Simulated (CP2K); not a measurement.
# C2H4AlB (SMILES [BH]1C=[CH][AlH]1): GFN1-xTB

What is the energy change on altering one bond length of C2H4AlB at GFN1-xTB? 

Program for the calculation: CP2K 2026.2.

3 further runs of the same task are left out: 2 that didn't finish, 1 set aside as unsound or not needed.

## (1) The system as given

C2H4AlB: 8 atoms, total charge 0, spin state singlet. As SMILES, `[BH]1C=[CH][AlH]1`. Geometry: a GFN2-xTB relaxation, a rough one for these elements and not checked as a minimum.

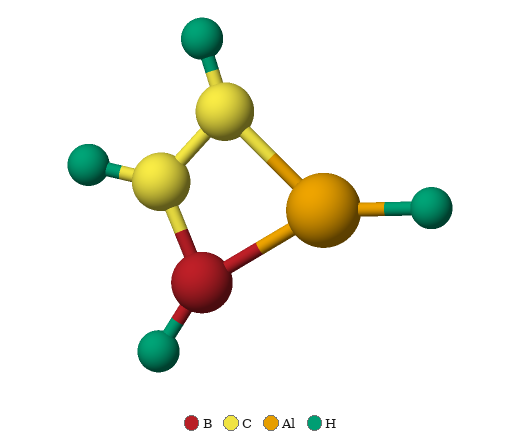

Viewed from a chosen angle; boron red, carbon yellow, aluminium amber, hydrogen teal.

## (2) Energy and forces at GFN1-xTB

The input, calc.py:

```python
import numpy as np
from ase import Atoms
from ase.calculators.cp2k import CP2K

atoms = Atoms(['B', 'C', 'C', 'Al', 'H', 'H', 'H', 'H'],
              positions=[(-1.055360, 0.695260, -0.340950),
                         (0.437820, 0.822280, 0.067470),
                         (1.061740, -0.370450, 0.321890),
                         (-0.666160, -1.311820, -0.097740),
                         (-1.750930, 1.599690, -0.601180),
                         (0.984710, 1.757970, 0.157870),
                         (2.112220, -0.371750, 0.615370),
                         (-1.124040, -2.821180, -0.122720)])
atoms.set_cell([15.9, 16.6, 13.2])
atoms.center()
cp2k_input = """
&FORCE_EVAL
   METHOD QS
   &DFT
      CHARGE 0
      MULTIPLICITY 1
      &QS
         METHOD XTB
         EPS_DEFAULT 1.0E-10
         &XTB
            GFN_TYPE 1
            CHECK_ATOMIC_CHARGES F
         &END XTB
      &END QS
      &POISSON
         PERIODIC NONE
         POISSON_SOLVER ANALYTIC
      &END POISSON
      &SCF
         SCF_GUESS ATOMIC
         EPS_SCF 1.0E-07
         MAX_SCF 80
         ADDED_MOS 4
         &DIAGONALIZATION
            ALGORITHM STANDARD
         &END DIAGONALIZATION
         &MIXING
            METHOD BROYDEN_MIXING
            ALPHA 0.4
            NBUFFER 8
         &END MIXING
         &SMEAR ON
            METHOD FERMI_DIRAC
            ELECTRONIC_TEMPERATURE [K] 300
         &END SMEAR
      &END SCF
      &PRINT
         &MOMENTS
            PERIODIC F
            REFERENCE COM
            MAX_MOMENT 1
         &END MOMENTS
         &MO ON
            ENERGIES T
            OCCUPATION_NUMBERS T
            NDIGITS 6
            &EACH
               QS_SCF 0
            &END EACH
            ADD_LAST NUMERIC
         &END MO
         &HIRSHFELD OFF
         &END HIRSHFELD
      &END PRINT
   &END DFT
   &SUBSYS
   &END SUBSYS
&END FORCE_EVAL
"""
calc = CP2K(command="cp2k.psmp -s", label="molecule", inp=cp2k_input, basis_set=None, basis_set_file=None, potential_file=None, pseudo_potential=None, xc=None, cutoff=None, max_scf=None, charge=None, uks=False,
            force_eval_method=None, print_level="LOW", poisson_solver=None, stress_tensor=False)
atoms.calc = calc
e = atoms.get_potential_energy()
f = atoms.get_forces()
print(f"energy = {e:.6f} eV")
print("forces (eV/angstrom):")
for s, v in zip(atoms.get_chemical_symbols(), f):
    print(f"{s:2s} {v[0]:10.5f} {v[1]:10.5f} {v[2]:10.5f}")
```

Command:

```bash
$ OMP_NUM_THREADS=1 python calc.py
```

Standard output:

```text
energy = -243.459619 eV
forces (eV/angstrom):
B     0.66098   -0.70119    0.22399
C     0.36087    0.58021    0.06755
C    -0.30628   -0.27050   -0.06530
Al   -0.46908    0.05230   -0.13210
H    -0.41177    0.59644   -0.15418
H     0.00133    0.15211   -0.01042
H     0.09848    0.11430    0.01675
H     0.06545   -0.52366    0.05370
```

molecule.out:

```text
CP2K| version string:                                       CP2K version 2026.2
 CP2K| Input file name                                              molecule.inp

 GLOBAL| Basis set file name                                           BASIS_SET
 GLOBAL| Potential file name                                           POTENTIAL
 GLOBAL| Coordinate file name                                      __STD_INPUT__
 GLOBAL| Method name                                                        CP2K
 GLOBAL| Project name                                                   molecule
 GLOBAL| Run type                                                   ENERGY_FORCE
 GLOBAL| FFT library                                                       FFTW3
 GLOBAL| Diagonalization library                                       ScaLAPACK
 GLOBAL| Global print level                                                  LOW
 GLOBAL| Total number of message passing processes                             1
 GLOBAL| Number of threads for this process                                    1
 GLOBAL| CPU model name                          AMD EPYC 7R43 64-Core Processor

 GENERATE|  Preliminary Number of Bonds generated:                             0
 GENERATE|  Achieved consistency in connectivity generation.

[... 3 lines left out ...]
 *** WARNING in qs_kind_types.F:2330 :: Information provided in the input ***
[... 5 lines left out ...]
 *** WARNING in qs_kind_types.F:2330 :: Information provided in the input ***
[... 118 lines left out ...]
  *** SCF run converged in    66 steps ***
[... 2 lines left out ...]
  Repulsive potential energy:                                   0.11894516131952
[... 1 line left out ...]
  DFTB3 3rd order energy:                                       0.00080230339866
[... 2 lines left out ...]
  Electronic entropic energy:                                  -0.00000000000000
[... 2 lines left out ...]
  Total energy:                                                -8.94697676545797
[... 2 lines left out ...]
 TB_DIPOLE| Dipole type                                             non-periodic
[... 1 line left out ...]
 TB_DIPOLE| Moment [a.u.]          -0.18210184       0.00880382      -0.05128802
[... 1 line left out ...]
 TB_DIPOLE| Derivative [a.u.]       0.00000000       0.00000000       0.00000000
[... 39 lines left out ...]
 -------------------------------------------------------------------------------
```

Wall time 2.3 s (1 thread of AMD EPYC 7R43 (Zen 3), shared host); peak memory 0.19 GiB.

## (3) The distorted shape

The input, run.py:

```python
import numpy as np
from ase import Atoms
from ase.calculators.cp2k import CP2K

atoms = Atoms(['B', 'C', 'C', 'Al', 'H', 'H', 'H', 'H'],
              positions=[(-1.265410, 0.695520, -0.399633),
                         (0.227770, 0.822540, 0.008787),
                         (0.851690, -0.370190, 0.263207),
                         (-0.876210, -1.311560, -0.156423),
                         (-1.960980, 1.599950, -0.659863),
                         (0.774660, 1.758230, 0.099187),
                         (2.112220, -0.371750, 0.615370),
                         (-1.334090, -2.820920, -0.181403)])
atoms.set_cell([16.1, 16.6, 13.3])
atoms.center()
cp2k_input = """
&FORCE_EVAL
  METHOD QUICKSTEP
  &DFT
    &QS
      METHOD XTB
      EPS_DEFAULT 1.0E-10
      &XTB
        GFN_TYPE 1
        CHECK_ATOMIC_CHARGES F
      &END XTB
    &END QS
    ! no periodic images
    &POISSON
      PERIODIC NONE
      POISSON_SOLVER ANALYTIC
    &END POISSON
    &SCF
      SCF_GUESS ATOMIC
      EPS_SCF 1.0E-07
      MAX_SCF 80
      ADDED_MOS 4
      &DIAGONALIZATION
        ALGORITHM STANDARD
      &END DIAGONALIZATION
      &MIXING
        METHOD BROYDEN_MIXING
        ALPHA 0.4
        NBUFFER 8
      &END MIXING
      &SMEAR ON
        METHOD FERMI_DIRAC
        ELECTRONIC_TEMPERATURE [K] 300
      &END SMEAR
    &END SCF
    &PRINT
      &MOMENTS
        PERIODIC F
        REFERENCE COM
        MAX_MOMENT 1
      &END MOMENTS
      &MO ON
        ENERGIES T
        OCCUPATION_NUMBERS T
        NDIGITS 6
        &EACH
          QS_SCF 0
        &END EACH
        ADD_LAST NUMERIC
      &END MO
      &HIRSHFELD OFF
      &END HIRSHFELD
    &END PRINT
  &END DFT
  ! atoms, cell and kinds
  &SUBSYS
  &END SUBSYS
&END FORCE_EVAL
"""
calc = CP2K(command="cp2k.psmp -s", label="calc", inp=cp2k_input, basis_set=None, basis_set_file=None, potential_file=None, pseudo_potential=None, xc=None, cutoff=None, max_scf=None, charge=None, uks=False,
            force_eval_method=None, print_level="LOW", poisson_solver=None, stress_tensor=False)
atoms.calc = calc
e = atoms.get_potential_energy()
f = atoms.get_forces()
print(f"energy = {e:.6f} eV")
print("forces (eV/angstrom):")
for s, v in zip(atoms.get_chemical_symbols(), f):
    print(f"{s:2s} {v[0]:10.5f} {v[1]:10.5f} {v[2]:10.5f}")
```

Command:

```bash
$ OMP_NUM_THREADS=1 python run.py
```

Standard output:

```text
energy = -242.981850 eV
forces (eV/angstrom):
B     0.75497   -0.78857    0.25604
C     0.63410    0.59909    0.14224
C     2.92219   -0.24086    0.83418
Al   -0.44689    0.02060   -0.12390
H    -0.37974    0.56714   -0.14296
H    -0.02169    0.15428   -0.01703
H    -3.53958    0.19460   -1.00419
H     0.07664   -0.50627    0.05564
```

calc.out:

```text
CP2K| version string:                                       CP2K version 2026.2
 CP2K| Input file name                                                  calc.inp

 GLOBAL| Basis set file name                                           BASIS_SET
 GLOBAL| Potential file name                                           POTENTIAL
 GLOBAL| Coordinate file name                                      __STD_INPUT__
 GLOBAL| Method name                                                        CP2K
 GLOBAL| Project name                                                       calc
 GLOBAL| Run type                                                   ENERGY_FORCE
 GLOBAL| FFT library                                                       FFTW3
 GLOBAL| Diagonalization library                                       ScaLAPACK
 GLOBAL| Global print level                                                  LOW
 GLOBAL| Total number of message passing processes                             1
 GLOBAL| Number of threads for this process                                    1
 GLOBAL| CPU model name                          AMD EPYC 7R43 64-Core Processor

 GENERATE|  Preliminary Number of Bonds generated:                             0
 GENERATE|  Achieved consistency in connectivity generation.

[... 3 lines left out ...]
 *** WARNING in qs_kind_types.F:2330 :: Information provided in the input ***
[... 5 lines left out ...]
 *** WARNING in qs_kind_types.F:2330 :: Information provided in the input ***
[... 108 lines left out ...]
  *** SCF run converged in    56 steps ***
[... 2 lines left out ...]
  Repulsive potential energy:                                   0.10533138691990
[... 1 line left out ...]
  DFTB3 3rd order energy:                                       0.00079940924650
[... 2 lines left out ...]
  Electronic entropic energy:                                  -0.00000000000000
[... 2 lines left out ...]
  Total energy:                                                -8.92941907191796
[... 2 lines left out ...]
 TB_DIPOLE| Dipole type                                             non-periodic
[... 1 line left out ...]
 TB_DIPOLE| Moment [a.u.]          -0.25254094       0.02579629      -0.07212494
[... 1 line left out ...]
 TB_DIPOLE| Derivative [a.u.]       0.00000000       0.00000000       0.00000000
[... 39 lines left out ...]
 -------------------------------------------------------------------------------
```

Run time: 2.2 s. Hardware: 1 thread of AMD EPYC 7R43 (Zen 3), shared host; peak memory 0.19 GiB.

## (4) Outcome

Level: GFN1-xTB.

```
                                                         quantity         value
                                        first shape: total energy   -8.94698 Eh
           first shape: dipole moment (from atomic charges alone)        0.48 D
                                         first shape: HOMO energy     -10.67 eV
                                         first shape: LUMO energy      -8.48 eV
                                       first shape: HOMO–LUMO gap       2.19 eV
                                   first shape: dispersion energy  -5.62 kJ/mol
                                    distorted shape: total energy   -8.92942 Eh
       distorted shape: dipole moment (from atomic charges alone)        0.67 D
                                     distorted shape: HOMO energy     -10.72 eV
                                     distorted shape: LUMO energy      -8.52 eV
                                   distorted shape: HOMO–LUMO gap       2.20 eV
                               distorted shape: dispersion energy  -5.62 kJ/mol
energy change with the C3–H7 bond stretched from 1.091 to 1.309 Å      0.478 eV
```

With the C3–H7 bond stretched from 1.091 to 1.309 Å the energy rises by 0.48 eV (46.1 kJ/mol). The first shape isn't relaxed at this level, so the change isn't measured from a minimum. The dipole (first shape) comes from point charges on the atoms alone, without atomic dipoles, so it is partial. The dipole (distorted shape) comes from point charges on the atoms alone, without atomic dipoles, so it is partial.
